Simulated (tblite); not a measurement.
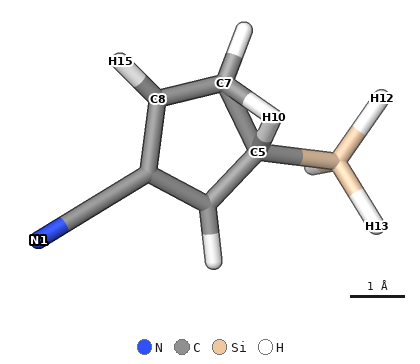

*The starting structure (stick view, seen at a tilt; atoms are numbered from 1 in the order of the input).*

Bond lengths as drawn: C–C 1.39 to 1.51 Å, C–H 1.07 to 1.28 Å, C–N 1.15 Å, C–Si 1.88 Å and H–Si 1.46 to 1.47 Å.

# C6H7NSi: saddle-point search

The run: saddle-point search of C6H7NSi. Method and program: GFN2-xTB saddle search (eigenvector following) and harmonic vibrations, gas phase (tblite 0.8.0).

Log
```
step      E/eV     max force
  0    -570.04450   0.0919
  1    -570.04457   0.0164
  2    -570.04459   0.0014
lowest wavenumbers (cm-1): -1058.6 66.3 105.6 114.8 198.8 217.7
```

Trajectory as extended XYZ (Å, eV, eV/Å), 3 frames, from step=0 to step=2
```
15
Properties=species:S:1:pos:R:3:forces:R:3 step=0 energy=-570.04450
N     1.3308   -3.2170   -2.2954    0.0050  -0.0120  -0.0130
C     1.0567   -2.3607   -1.5826   -0.0050   0.0180   0.0160
C     0.7219   -1.3092   -0.7127    0.0020  -0.0030   0.0040
C    -0.2631   -0.3518   -0.9480    0.0170   0.0070   0.0010
C    -0.3021    0.5552    0.1254    0.0070  -0.0020   0.0060
Si   -1.6601    1.7992    0.5008    0.0110  -0.0010   0.0000
C     0.7566    0.0727    1.0802    0.0120   0.0020   0.0050
C     1.3336   -1.0625    0.5261   -0.0070  -0.0120   0.0130
H    -0.8985   -0.3152   -1.8136    0.0100   0.0120   0.0100
H     0.8526    1.0671    0.2732   -0.0620   0.0250  -0.0630
H    -2.8428    1.0949    0.9924    0.0130  -0.0010  -0.0050
H    -1.1312    2.7006    1.5291   -0.0020   0.0020   0.0020
H    -1.9608    2.5452   -0.7212   -0.0030  -0.0040   0.0030
H     0.8893    0.4348    2.0839    0.0060  -0.0140   0.0210
H     2.1170   -1.6533    0.9625   -0.0020  -0.0160  -0.0010
15
Properties=species:S:1:pos:R:3:forces:R:3 step=1 energy=-570.04457
N     1.3404   -3.2053   -2.3056   -0.0010   0.0030   0.0030
C     1.0622   -2.3545   -1.5875    0.0010  -0.0020  -0.0020
C     0.7232   -1.3083   -0.7132    0.0010  -0.0010   0.0000
C    -0.2592   -0.3472   -0.9508   -0.0010   0.0010  -0.0010
C    -0.3062    0.5522    0.1260   -0.0020  -0.0010  -0.0010
Si   -1.6583    1.8016    0.4998   -0.0090   0.0080   0.0010
C     0.7525    0.0715    1.0820    0.0000   0.0000   0.0040
C     1.3268   -1.0684    0.5294    0.0010  -0.0010  -0.0010
H    -0.8866   -0.3025   -1.8215    0.0020   0.0000   0.0020
H     0.8563    1.0616    0.2832    0.0010   0.0010   0.0000
H    -2.8230    1.0998    1.0373    0.0130   0.0080  -0.0060
H    -1.1131    2.7330    1.4937   -0.0060  -0.0090  -0.0100
H    -1.9934    2.5125   -0.7345    0.0030  -0.0080   0.0140
H     0.8757    0.4207    2.0921    0.0000  -0.0010  -0.0040
H     2.1027   -1.6665    0.9697   -0.0010   0.0010  -0.0010
15
Properties=species:S:1:pos:R:3:forces:R:3 step=2 energy=-570.04459
N     1.3399   -3.2063   -2.3046    0.0000   0.0000   0.0000
C     1.0620   -2.3550   -1.5871    0.0000   0.0000   0.0000
C     0.7232   -1.3084   -0.7131    0.0000   0.0000   0.0000
C    -0.2595   -0.3475   -0.9507    0.0000   0.0000   0.0000
C    -0.3063    0.5521    0.1257    0.0000   0.0000   0.0000
Si   -1.6584    1.8015    0.4999    0.0010  -0.0010   0.0000
C     0.7528    0.0720    1.0815    0.0000   0.0000   0.0000
C     1.3272   -1.0679    0.5291    0.0000   0.0000   0.0000
H    -0.8872   -0.3033   -1.8211    0.0000   0.0000   0.0000
H     0.8562    1.0620    0.2824    0.0000   0.0000   0.0000
H    -2.8237    1.0999    1.0341   -0.0010   0.0000   0.0010
H    -1.1147    2.7302    1.4959    0.0000   0.0010   0.0010
H    -1.9914    2.5148   -0.7325    0.0000   0.0000  -0.0010
H     0.8765    0.4217    2.0913    0.0000   0.0000   0.0000
H     2.1034   -1.6657    0.9692    0.0000   0.0000   0.0000
```

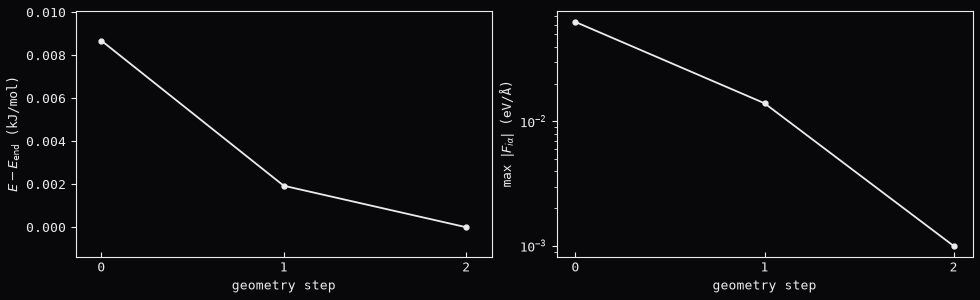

*Progress of the saddle-point search, step by step (steps are counted from 0).*

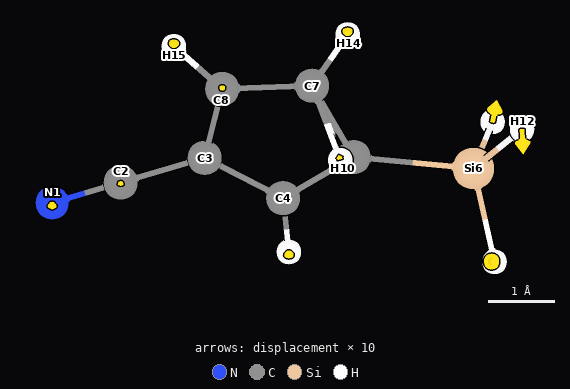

*The starting structure with the displacements as yellow arrows, magnified 10 times (ball-and-stick view, seen at a tilt). The two geometries are laid on each other by the best rigid fit.*

The energy falls by 0.01 kJ/mol in 2 geometry steps. The largest force component goes from 0.063 to 0.001 eV/Å. The largest move after the best rigid fit is that of H12, 0.047 Å. By element the largest moves are H 0.047 Å, N 0.017 Å, C 0.009 Å, Si 0.003 Å. Distances before and after: C7–H10 1.284 → 1.276 Å, C5–H10 1.272 → 1.279 Å. (Atoms are counted from 1 in the order of the input.)

This output came from the following input.

Input file
```
{"job": {"xc": "GFN2-xTB", "basis": "xTB", "kind": "saddle"}, "charge": 0, "multiplicity": 1}
N      1.330849    -3.216992    -2.295417
C      1.056724    -2.360664    -1.582627
C      0.721915    -1.309242    -0.712665
C     -0.263076    -0.351791    -0.948037
C     -0.302055     0.555183     0.125396
Si    -1.660127     1.799220     0.500819
C      0.756571     0.072707     1.080161
C      1.333584    -1.062534     0.526128
H     -0.898543    -0.315219    -1.813568
H      0.852617     1.067088     0.273162
H     -2.842797     1.094873     0.992429
H     -1.131187     2.700644     1.529064
H     -1.960770     2.545177    -0.721234
H      0.889285     0.434849     2.083873
H      2.117011    -1.653298     0.962516
```

The first line tells a small driver script what to run in tblite; the rest is the geometry in Å.

Launch command:
```bash
OMP_NUM_THREADS=1 python <driver script> task.json out
```

Results in brief

```tsv
quantity	value
outcome	converged
total energy	−570.0446 eV
point group	C1
hardware	1 CPU thread, shared host
wall time	2.7 s
peak memory	0.19 GiB
```

Hardware: one thread of Arm Neoverse V1. The machine was shared with other jobs.
